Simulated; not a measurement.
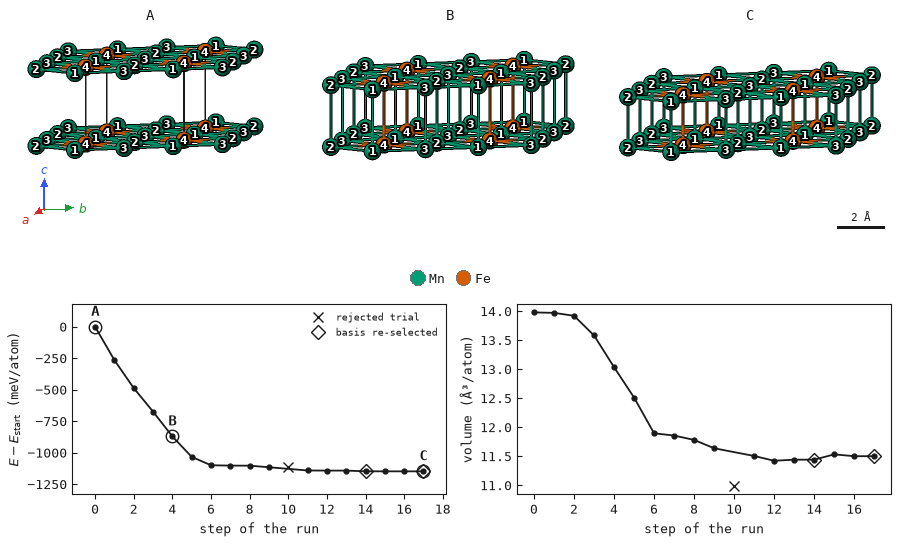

Frames of a relaxation of crystalline Mn₃Fe (a generated structure, set up in P6/mmm) (coarse preliminary run), marked on the history of the run. The picture is a ball-and-stick view of the cell of the calculation, seen slightly off an axis.

Method: DFT PBE, scalar-relativistic, plane waves, PAW. (plane-wave cutoff 420 eV; k-point mesh 6 × 6 × 6; occupations gaussian; smearing width 0.1 eV; collinear spin; cell and atoms relaxed; force threshold 0.04 eV/Å; at most 70 steps)

What happens along the run?

Answer. The atoms keep their places relative to the cell (all moves are under 0.005 Å). Cell: a = b 4.421 → 4.945 Å (+11.8 %), c 3.304 → 2.173 Å (−34.2 %). Volume −17.7 %. Near-neighbour distances that change, for instance: Mn1–Mn1 3.304 → 2.173 Å, Fe4–Fe4 3.304 → 2.173 Å, Mn1–Fe4 2.211 → 2.472 Å, Mn1–Mn2 2.211 → 2.472 Å. The space group stays P6/mmm (No. 191). After 14 accepted moves (17 points after the start) the energy has fallen by 1147 meV per atom. All forces vanish by symmetry, so only the cell relaxes. The pressure goes from 24.11 to 0.00 GPa. The line search rejected the trial step at point 10 of the run. The SCF was repeated twice at an unchanged geometry on a basis and grid sized afresh for the cell, which shifted the energy by 5.6 meV per atom at most. The program noted that the starting moments weren't kept. From step 0 to 4: volume −6.7 %, energy −870 meV per atom. From step 4 to 17: volume −11.8 %, energy −277 meV per atom.

Cost: the PBE cell relaxation behind this (4 atoms in its input) took 2.2 min (wall time) on one thread of Intel Xeon 6975P-C (Granite Rapids), with a peak memory of 0.45 GiB. The command was `dft run input.yaml --threads 1 --pin off --max-ram 2560MiB --backend cpu --events-out ev --progress --plain --runs-dir out`. The host was shared with other jobs. The program was a development build.
